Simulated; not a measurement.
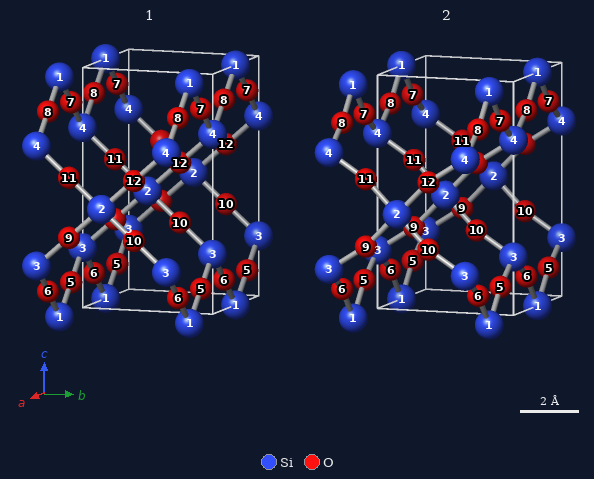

Two geometries of crystalline SiO$_{2}$ (a generated structure, set up in P4_2/mmc) (coarse preliminary run), drawn at one scale. One is the start of a relaxation, the other its converged end. A ball-and-stick model of the cell of the calculation, repeated 2 × 1 × 1 with one cell outlined, seen slightly off an axis.

Level of theory: DFT PBE, scalar-relativistic, plane waves, PAW. (plane-wave cutoff 420 eV; k-point mesh 4 × 4 × 2; occupations gaussian; smearing width 0.1 eV; no spin polarisation; cell and atoms relaxed; force threshold 0.04 eV/Å; at most 70 steps)

### Which of the two is the end point?

Structure 2 is the relaxed one. The largest moves relative to the cell, 0.19 Å, are those of 8 atoms (O5, O6, O7, O8 and others). O8 goes along [−1 0 −1]. Si stays in place. The drawn cell changes as follows: a = b 4.823 → 5.049 Å (+4.7 %), c 8.481 → 8.253 Å (−2.7 %); the volume changes by +6.6 %. Among the contacts that change: Si1–O5 1.606 → 1.662 Å, Si3–O10 1.606 → 1.619 Å. Among the angles between lasting bonds that change: O5–Si3–O6 97.4° → 114.7°, Si2–O12–Si4 180.0° → 167.0°, O5–Si3–O9 115.8° → 106.9°. The space group stays P4_2/mmc (No. 131). The energy falls by 2.311 eV per cell of the calculation in 5 accepted moves (7 points after the start). The largest force component goes from 3.5 to 0.0067 eV/Å. Pressure: 11.73 GPa at the start and 0.08 GPa at the end. At 2 points the geometry stayed and the basis and grid were re-selected for the new cell (energy shift of 65.9 meV per cell of the calculation at most each time). The run took 63 s on 1 thread of Intel(R) Xeon(R) Platinum 8259CL CPU @ 2.50GHz (Skylake/Cascade Lake) (shared host), peak memory 0.51 GiB.
